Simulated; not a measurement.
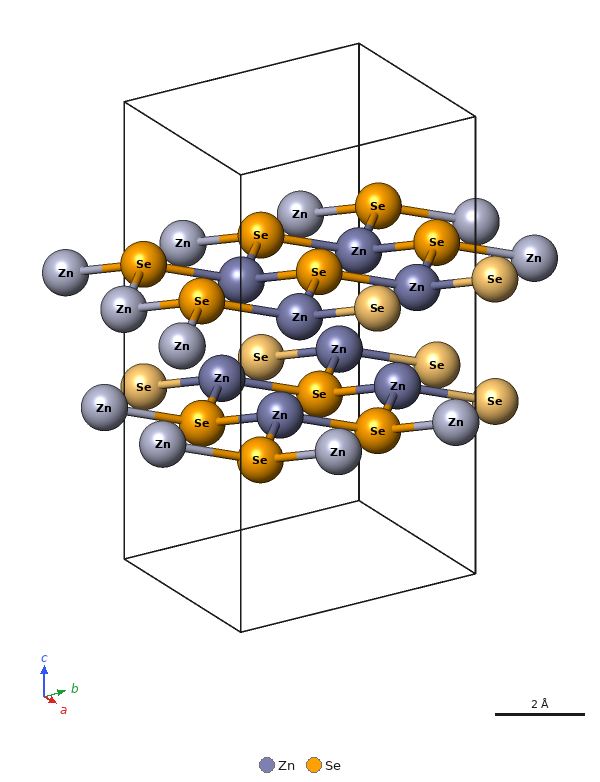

Figure 1. The structure (ball-and-stick view of the 2 × 2 repeat of the cell, with the vacuum cut short, seen slightly off an axis; neighbours outside the cell are drawn fainter). An atom can appear more than once, as a periodic image.

**ZnSe: single-point calculation**

ZnSe (slab, 4 atoms in the cell), set up with DFT, PBE, dispersion d3bj, plane waves, PAW, PAW set soft_1.

### Input file
```yaml
crystal:
  lattice:
    - [4.0653986878, 0.0, 0.0]
    - [-2.0326993439, 3.5207385402, 0.0]
    - [0.0, 0.0, 18.0124955891]
  atoms:
    - { symbol: Zn, position: [0.3333333333, 0.6666666667, 0.2795439811] }
    - { symbol: Se, position: [0.6666666667, 0.3333333333, 0.2498265705] }
    - { symbol: Zn, position: [0.6666666667, 0.6666666667, 0.4222334646] }
    - { symbol: Se, position: [0.3333333333, 1.0, 0.4519943667] }
basis:
  ecutwfc: 420
kpoints:
  mp_grid: { grid: [9, 9, 1] }
hamiltonian:
  xc: pbe
  pseudopotentials: { kind: paw, paw: { folder: soft_1 } }
  dispersion: d3bj
scf:
  occupations: { method: gaussian, width: 0.05 }
  max_iter: 100
output:
  forces: true
  eigenvalues: true
efield:
  axis: 3
  dipole_correction: true
  ramp_width: 0.04
magnetization:
  spin_polarized: "yes please"
```

Run as:
```bash
dft run input.yaml --threads 1 --pin off --max-ram 3072MiB --backend cpu --events-out ev --progress --plain --runs-dir out
```

### The program's output
```
Error: YAML parse error: error: line 30 column 19: invalid boolean (strict mode expects true/false)
  --> <input>:30:19
   |
28 |   ramp_width: 0.04
29 | magnetization:
30 |   spin_polarized: "yes please"
   |                   ^ invalid boolean (strict mode expects true/false)
```

### Outcome

| quantity | value |
| --- | --- |
| outcome | refused by the program |
| hardware | 1 thread of Arm Neoverse N1, 98 GiB of memory available, shared host |

### What went wrong

A setting was made wrong on purpose: a value of the wrong type (`magnetization.spin_polarized`). The program refused the input: “YAML parse error: error: line 30 column 19: invalid boolean (strict mode expects true/false) --> <input>:30:19 | 28 | ramp_width: 0.04 29 | magnetization: 30 | spin_polarized: "yes please" | ^ invalid boolean (strict mode expects true/false)”

Run time: the run behind this (4 atoms in its input) lasted 0.03 s of wall time on one thread of Arm Neoverse N1. The machine was shared, and the program was a development build.
